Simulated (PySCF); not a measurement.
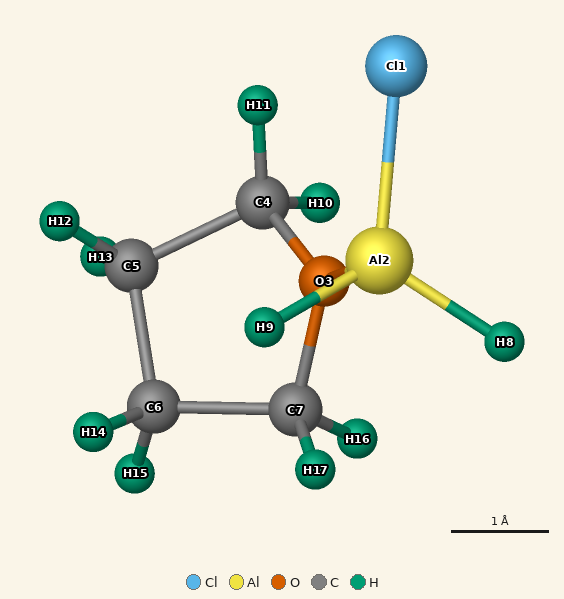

Fig. 1: The structure as given in the input (ball-and-stick view, seen at a tilt; atoms are numbered from 1 in the order of the input). Sticks mark near contacts. Bond lengths as drawn: Al–Cl 2.04 Å, Al–H 1.56 Å, Al–O 1.89 Å, C–C 1.53 to 1.54 Å, C–H 1.09 to 1.10 Å and C–O 1.42 Å.

## NMR shielding calculation of C$_{4}$H$_{10}$AlClO

- system: C$_{4}$H$_{10}$AlClO, SMILES [Cl][AlH2-][O+]1CCCC1
- method: GIAO PW91/pcSseg-1 NMR shielding, non-relativistic, gas phase (PySCF 2.14.0)

The geometry comes from this level: GFN2-xTB. It belongs to a series of runs on one base structure; here: PW91/pcSseg-1; aux def2-universal-jkfit. Figures and captions count atoms from 1; the log counts them from 0 in places.

## The program's output
```
final grid: 133400 points
cycle   1  E = -936.0912569332  dE =  6.123e-01  |g| = 6.283e-01  |ddm| = 3.665e+00
cycle   2  E = -935.9822159456  dE =  1.090e-01  |g| = 9.957e-01  |ddm| = 1.400e+00
cycle   3  E = -936.1748002868  dE = -1.926e-01  |g| = 1.737e-01  |ddm| = 9.065e-01
cycle   4  E = -936.1802975144  dE = -5.497e-03  |g| = 5.593e-02  |ddm| = 1.741e-01
cycle   5  E = -936.1809094330  dE = -6.119e-04  |g| = 1.367e-02  |ddm| = 5.786e-02
cycle   6  E = -936.1809502446  dE = -4.081e-05  |g| = 3.374e-03  |ddm| = 1.339e-02
cycle   7  E = -936.1809526225  dE = -2.378e-06  |g| = 9.400e-04  |ddm| = 4.472e-03
cycle   8  E = -936.1809528773  dE = -2.549e-07  |g| = 1.608e-04  |ddm| = 1.302e-03
cycle   9  E = -936.1809528839  dE = -6.558e-09  |g| = 3.991e-05  |ddm| = 2.131e-04
cycle  10  E = -936.1809528842  dE = -3.563e-10  |g| = 1.413e-05  |ddm| = 5.252e-05
converged SCF energy = -936.1809528842

GIAO shielding tensors (ppm)
atom      isotropic    diamagn.    paramagn.     s11        s22        s33       span
  0 Cl     971.796    1150.228    -178.432    857.816   1012.769   1044.804    186.989
  1 Al     407.154     796.929    -389.775    375.989    420.977    424.496     48.508
  2 O      262.105     402.102    -139.997    177.595    280.470    328.249    150.654
  3 C      109.009     246.312    -137.303     62.306    100.928    163.793    101.487
  4 C      153.522     251.098     -97.576    123.417    167.153    169.996     46.579
  5 C      154.708     250.758     -96.050    126.264    167.448    170.412     44.148
  6 C      108.706     247.455    -138.750     61.715    102.432    161.969    100.254
  7 H       27.386      29.764      -2.377     23.241     26.075     32.842      9.601
  8 H       27.505      30.680      -3.175     23.483     26.800     32.232      8.749
  9 H       27.934      30.048      -2.113     22.367     26.934     34.503     12.137
 10 H       26.633      30.251      -3.617     20.969     28.282     30.650      9.681
 11 H       29.508      30.886      -1.378     25.102     27.388     36.034     10.932
 12 H       29.672      29.685      -0.013     25.031     27.219     36.766     11.735
 13 H       29.502      30.877      -1.374     25.177     27.155     36.175     10.997
 14 H       29.756      29.775      -0.019     25.094     27.232     36.942     11.848
 15 H       27.985      30.476      -2.491     22.349     26.986     34.620     12.271
 16 H       26.842      30.715      -3.873     21.985     26.597     31.944      9.959
```

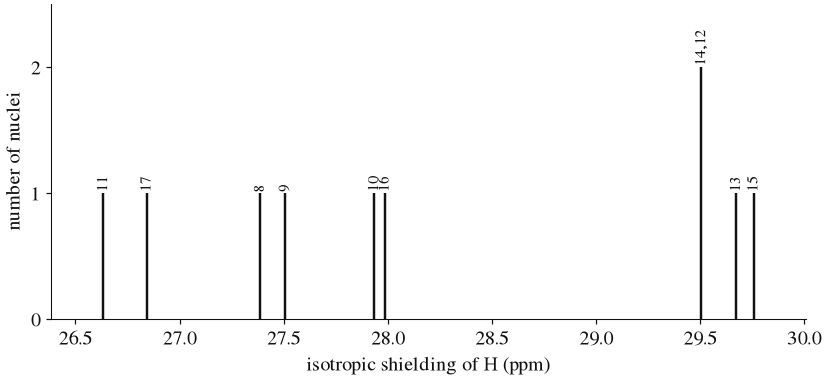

Fig. 2: Isotropic shieldings of the hydrogen nuclei in this fixed geometry, labelled by atom number; shielding grows to the right, so chemical shift grows to the left. The least shielded is H11 (26.6 ppm), the most shielded H15 (29.8 ppm).

This output came from the following input.

## The input
```
{"job": {"kind": "nmr", "xc": "PW91", "basis": "pcSseg-1", "pop": false, "scf": {"aux": "def2-universal-jkfit"}}, "charge": 0, "multiplicity": 1}
Cl     2.276954     2.608376     1.025162
Al     2.180624     0.584690     0.750490
O      0.624804     0.326184    -0.282426
C     -0.556262     1.066800    -0.540701
C     -1.679735     0.233739     0.084790
C     -1.102697    -1.195457     0.106701
C      0.290023    -1.032512    -0.507068
H      3.161538    -0.074133    -0.267117
H      1.795296    -0.279864     1.995264
H     -0.689439     1.161012    -1.625768
H     -0.437304     2.056042    -0.099436
H     -1.886000     0.578983     1.096315
H     -2.595504     0.302300    -0.498516
H     -1.021249    -1.558001     1.129573
H     -1.708174    -1.897669    -0.462662
H      0.279286    -1.229749    -1.585175
H      1.060843    -1.638711    -0.030411
```

The first line tells a small driver script what to run in PySCF; the rest is the geometry in Å.

Launch command:
```bash
OMP_NUM_THREADS=1 python <driver script> task.json out
```

## Key numbers

```json
{"quantity": "outcome", "value": "converged"}
{"quantity": "total energy", "value": "−936.180953 hartree"}
{"quantity": "HOMO", "value": "−6.00 eV"}
{"quantity": "LUMO", "value": "−0.44 eV"}
{"quantity": "dipole moment", "value": "6.44 D"}
{"quantity": "isotropic shielding, Cl", "value": "971.8 ppm"}
{"quantity": "isotropic shielding, Al", "value": "407.2 ppm"}
{"quantity": "isotropic shielding, O", "value": "262.1 ppm"}
{"quantity": "isotropic shielding, C", "value": "108.7 to 154.7 ppm"}
{"quantity": "isotropic shielding, H", "value": "26.6 to 29.8 ppm"}
{"quantity": "hardware", "value": "1 CPU thread, shared host"}
{"quantity": "wall time", "value": "28 s"}
{"quantity": "peak memory", "value": "0.66 GiB"}
```

Settings chosen away from the usual ones: PW91/pcSseg-1; aux def2-universal-jkfit.

Hardware used: one thread of Arm Neoverse V1. The machine was shared with other jobs.
